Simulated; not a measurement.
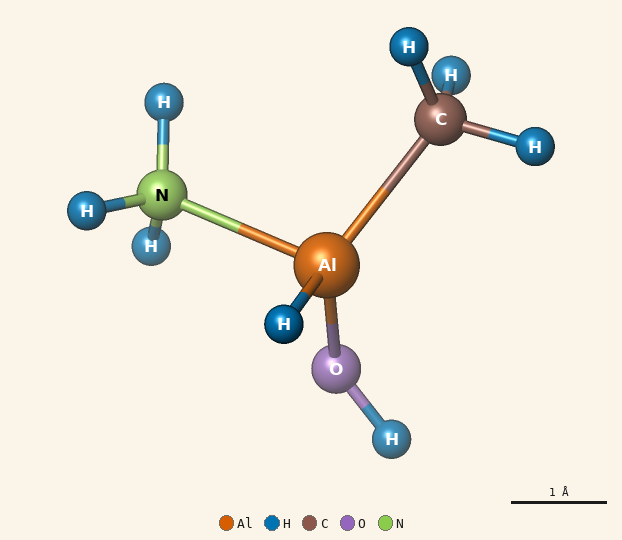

Distant atoms are faded towards the background colour. Computed geometry: PBE0-D4/def2-TZVP optimisation. Masses are those of the most abundant isotopes; constants are for the rigid equilibrium geometry.

### Classify the rotor and give the rotational constants (GHz).

An asymmetric top (C1): A = 5.78, B = 4.51, C = 3.07 GHz. Ray's parameter κ is 0.07, midway between the limits.

Run time: the PBE0-D4/def2-TZVP run behind this (12 atoms in its input) took 18 s of wall time on 4 threads of AMD EPYC 9R45. The host was shared, and the program was a development build.
